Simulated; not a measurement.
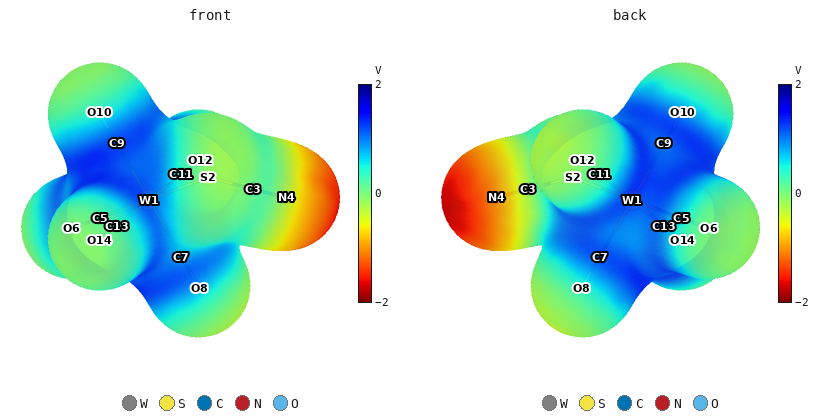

Figure 1: C$_{6}$NO$_{5}$SW (doublet). The molecular electrostatic potential painted on the density surface at 0.002 e/bohr³, seen from the front and from behind; red is negative and blue positive.

Geometry: PBE-D4/def2-SVP; core potentials replace the inner electrons of W.

Theory: UKS PBE0-D4/def2-SVP.

```xyz
14

W    -0.2131   -0.2210   -0.2498
S    -0.2251   -0.1904    2.2504
C     0.9138    0.9775    2.6800
N     1.7039    1.7890    3.0183
C    -0.2407   -0.2875   -2.2896
O    -0.2538   -0.3230   -3.4495
C     1.8708   -0.1477   -0.2530
O     3.0240   -0.0958   -0.2516
C    -2.2902   -0.2897   -0.2342
O    -3.4455   -0.3396   -0.2411
C    -0.1536    1.8627   -0.2897
O    -0.1096    3.0161   -0.3089
C    -0.2690   -2.2975   -0.1971
O    -0.3117   -3.4531   -0.1839
```

### Where is the surface potential most negative and most positive?

The most negative region (about −1.7 V) lies over N4, the most positive (about +1.3 V) over the C atoms. N4 is a likely acceptor of a hydrogen bond.

The PBE0-D4/def2-SVP single point behind this (14 atoms in its input) took 18 s (wall time) on 4 threads of Arm Neoverse V1. Command: `dft run in.yaml --threads 4 --pin off --events-out ev --progress --plain --max-ram 6963MiB`. The host was shared, and the program was a development build.
